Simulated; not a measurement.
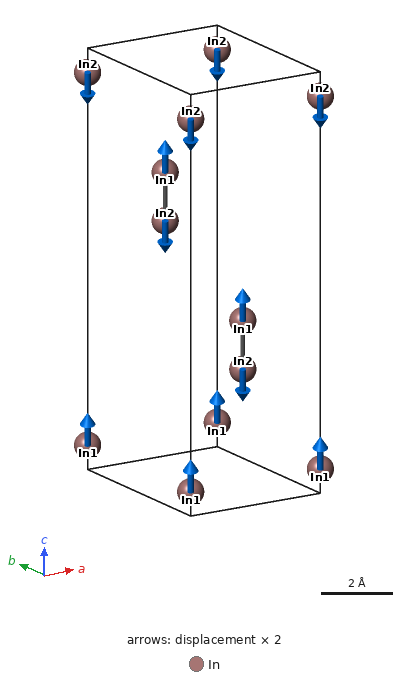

A relaxation of a crystal of In (built on the O_166 type) (coarse preliminary run). The starting structure is drawn; blue arrows show the displacements (the part carried along by the change of the cell is left out), 2 times their true length.

The picture is a ball-and-stick view of the conventional cell (3 times the calculation's cell), seen from a free direction. Lengths and directions refer to the drawn axes.

Case: O type (R-3m, No. 166).

Method: DFT PBE, scalar-relativistic, plane waves, PAW. Settings: plane-wave cutoff 420 eV; k-point mesh 6 × 6 × 6; occupations gaussian; smearing width 0.1 eV; no spin polarisation; cell and atoms relaxed; force threshold 0.04 eV/Å; at most 70 steps.

What happened in the run?

Answer. After 10 accepted moves (14 points after the start) the energy has fallen by 21.513 eV per cell of the calculation. Largest force component: 77 eV/Å at the start, 0.0024 eV/Å at the end. The pressure goes from 104.31 to −0.04 GPa. The line search rejected the trial steps at points 7, 12 of the run. At 2 points the geometry stayed and the basis and grid were re-selected for the new cell (energy shift of 17.5 meV per cell of the calculation at most each time). The largest moves relative to the cell, 0.54 Å, are those of In1 and In2. In2 goes along −c. The drawn cell changes as follows: a = b 3.896 → 3.286 Å (−15.7 %), c 13.995 → 17.784 Å (+27.1 %); the volume changes by −9.6 %. Near-neighbour distances that change, for instance: In1–In2 1.615 → 3.128 Å, In1–In1 3.896 → 3.286 Å, In1–In2 (another image) 3.790 → 3.382 Å. The space group stays R-3m (No. 166). The run took roughly 30 core-seconds on a shared host.
